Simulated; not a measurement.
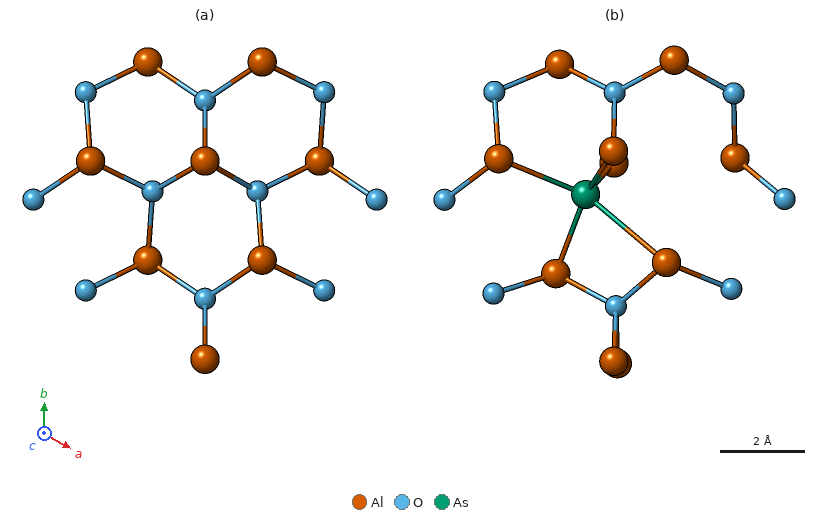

Left: perfect Al$_{2}$O$_{3}$. Right: the same region with a pair of point defects, after relaxing the atoms in a supercell of 120 sites. The picture is a ball-and-stick view of the atoms within 4.6 Å of one point, in a slice 3.4 Å thick across the line of sight, seen along the c axis.

The calculation used DFT, PBEsol, PAW, plane waves. Set-up: plane-wave cutoff 420 eV; k-point mesh 1 × 1 × 1; mesh shifted by (0.25, 0.25, 0.25); collinear spin. Fermi-Dirac smearing of 0.01 eV. A uniform background neutralises the charged cell. The axes drawn are those of the host's conventional cell.

### Which defect is it?

An oxygen atom is replaced by arsenic and an oxygen atom is taken out (a vacancy), the two sites 2.5 Å apart.

The charge state of the cell is +1.

### How does the lattice respond?

In the host the O atom has 4 Al at 1.86 to 1.97 Å; the As atom ends with 4 Al at 2.19 to 2.47 Å, 1 O at 2.57 Å. Around the empty O site the host had 4 Al at 1.86 to 1.97 Å; after relaxation the nearest atoms are 2 Al at 1.95 to 2.06 Å, 1 As at 1.97 Å. Of the host's atoms, an aluminium atom moves furthest from its site, by 0.71 Å. The As atom itself moves 0.57 Å from where it was put. The cell ends without a net magnetic moment.

Limits of the set-up: the cell is charged, on a uniform background, and energies carry no finite-size correction.

The PBEsol relaxation behind this (119 atoms in its input) took 12 s on one NVIDIA GB200 GPU, with 8 threads of Arm Neoverse V2. Command: `dft run in.yaml --threads 8 --pin off --max-ram 118750MiB --runs-dir r --events-out ev --progress --plain --backend cuda --devices 0, --max-vram 170GiB`. The machine was shared, and the program was a development build.
